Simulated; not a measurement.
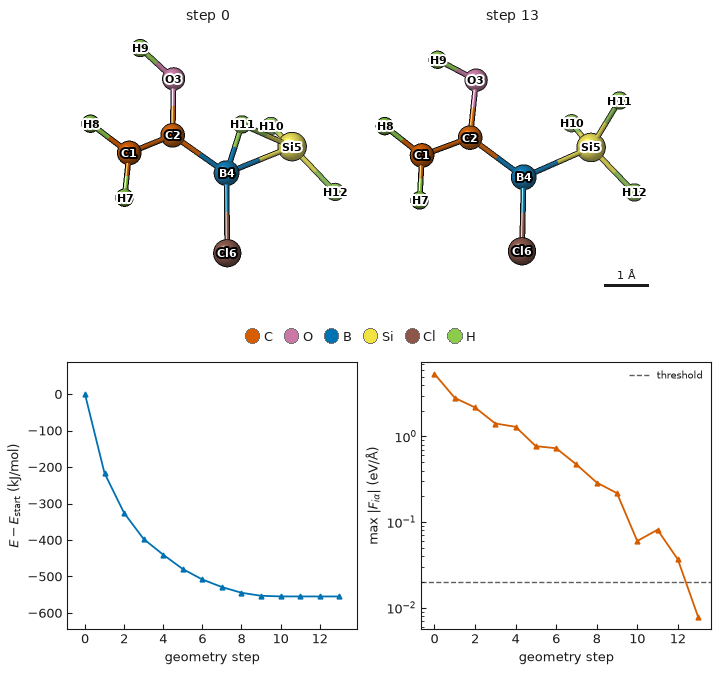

First and last geometry of a relaxation of C2H6BClOSi, with the history of the run. Style: ball-and-stick. Shown at a tilt.

The run was meant to prepare an end point of a later path (hydrogen shift) calculation, from a guessed geometry; whether the relaxed structure still is that end point isn't judged here.

Computed with RKS PBE/STO-3G. (no spin polarisation; force threshold 0.02 eV/Å; at most 50 steps)

**What do the curves and the structures tell?**

It converged. After 13 geometry steps the energy has fallen by 554.7 kJ/mol. The largest force component goes from 5.4 to 0.0079 eV/Å. The largest move after the best rigid fit is that of H11, 1.79 Å. By element the largest moves are H 1.79 Å, C 0.26 Å, Cl 0.23 Å, B 0.19 Å, Si 0.12 Å, O 0.07 Å. Some distances before and after: C2–H11 1.639 → 3.572 Å, B4–H11 1.170 → 2.821 Å, Si5–H11 1.628 → 1.458 Å, B4–Cl6 1.916 → 1.797 Å. Bonds break: B4–H11 (1.17 → 2.82 Å). Among the angles between lasting bonds that change: B4–Si5–H11 37.5° → 109.7°, H11–Si5–H12 140.7° → 108.2°, C2–O3–H9 122.7° → 103.0°.

| step | E − E(0), kJ/mol | largest force component, eV/Å |
| --- | --- | --- |
| 0 | 0.00 | 5.3792 |
| 1 | -216.90 | 2.8239 |
| 2 | -325.91 | 2.1803 |
| 3 | -397.24 | 1.4171 |
| 4 | -440.26 | 1.2973 |
| 5 | -479.66 | 0.7700 |
| 6 | -508.20 | 0.7291 |
| 7 | -528.98 | 0.4712 |
| 8 | -544.62 | 0.2899 |
| 9 | -552.92 | 0.2178 |
| 10 | -554.59 | 0.0602 |
| 11 | -554.69 | 0.0814 |
| 12 | -554.71 | 0.0368 |
| 13 | -554.74 | 0.0079 |

Limits of the set-up: STO-3G is a minimal basis, so the numbers are rough.

The PBE/STO-3G relaxation behind this (12 atoms in its input) took 35 s (wall time) on one thread of Intel Xeon Platinum 8488C (Sapphire Rapids), with a peak memory of 0.2 GiB. The command was `dft run input.yaml --threads 1 --pin off --max-ram 2048MiB --backend cpu --events-out ev --progress --plain --runs-dir out`. The host was shared with other jobs. The program was a development build.
